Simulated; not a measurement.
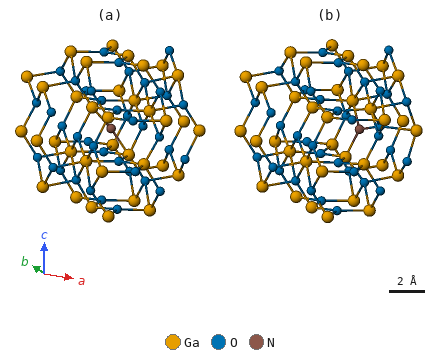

The structure of a defect cell of composition Ga$_{48}$O$_{72}$N (cell charge −1) before (left) and after (right) a relaxation, at one scale.

Style: ball-and-stick. Shown: the atoms within 5.8 Å of the atom that moves most (axes of the cell of the calculation (origin shifted)), slightly off an axis.

The calculation used an electronic-structure code, DFT, PBEsol, PAW, plane waves. (plane-wave cutoff 420 eV; k-point mesh 1 × 1 × 1; mesh shifted by (0.25, 0.25, 0.25); no spin polarisation; atoms relaxed in a fixed cell; force threshold 0.03 eV/Å; at most 80 steps)

Q: What changed between the two?

A: The largest move is that of the N atom, 1.78 Å roughly along +a. Largest moves by element: N 1.78 Å, O 1.03 Å, Ga 0.23 Å. The cell stays as it was. Near-neighbour distances that change, for instance: Ga–N 1.845 → 3.353 Å, Ga–O 3.297 → 2.118 Å, N–O 1.879 → 2.833 Å, Ga–O 1.844 → 2.682 Å. New bonds form: Ga–N (2.52 → 1.86 Å), Ga–O (3.30 → 2.12 Å), N–O (1.85 → 1.42 Å). Bonds break: Ga–N (1.84 → 3.35 Å), Ga–O (1.84 → 2.68 Å), Ga–O (1.92 → 2.65 Å). Bond angles that change, for instance: O–Ga–N 170.4° → 111.7°, O–Ga–N 80.8° → 116.0°, O–Ga–N 66.3° → 97.2°. After 16 geometry steps the energy has fallen by 7.722 eV per cell of the calculation. The largest force component goes from 4.7 to 0.01 eV/Å.

Limits of the set-up: the cell is charged, on a uniform background, and energies carry no finite-size correction.

Cost: the PBEsol relaxation behind this (121 atoms in its input) took 35 s (wall time) on one NVIDIA GB300 GPU, with 8 threads of Arm Neoverse V2. The command was `dft run in.yaml --threads 8 --pin off --max-ram 118750MiB --runs-dir r --events-out ev --progress --plain --backend cuda --devices 0,`. The host was shared with other jobs. The program was a development build.
